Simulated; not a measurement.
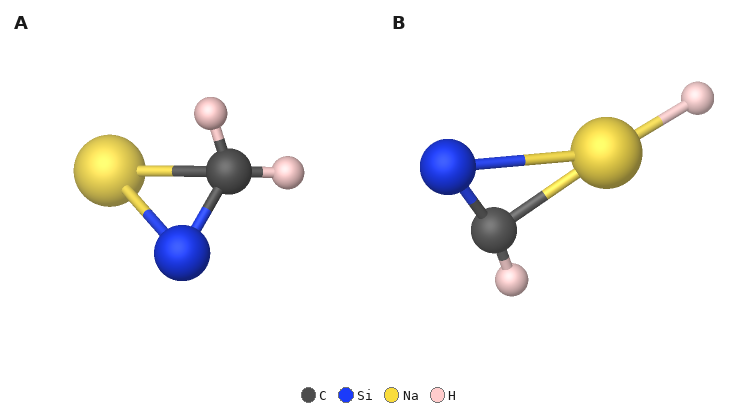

2 stationary structures of one formula. The species is neutral and a spin doublet. Geometries: PBE-D4/def2-SVP. Electronic energies: PBE-D4/def2-SVP, without zero-point energy. No frequency run is at hand to confirm each as a minimum.

Which is lowest in energy, and by how much?

Answer. A is lowest (C1); B lies 2.329 eV above it (C1).

Run times: of two timed runs behind this (inputs of 5 atoms), the shorter took 61 s of wall time and the longer 2.5 min, on 2 threads of Intel Xeon Platinum 8259CL. The hosts were shared, and the program was a development build.
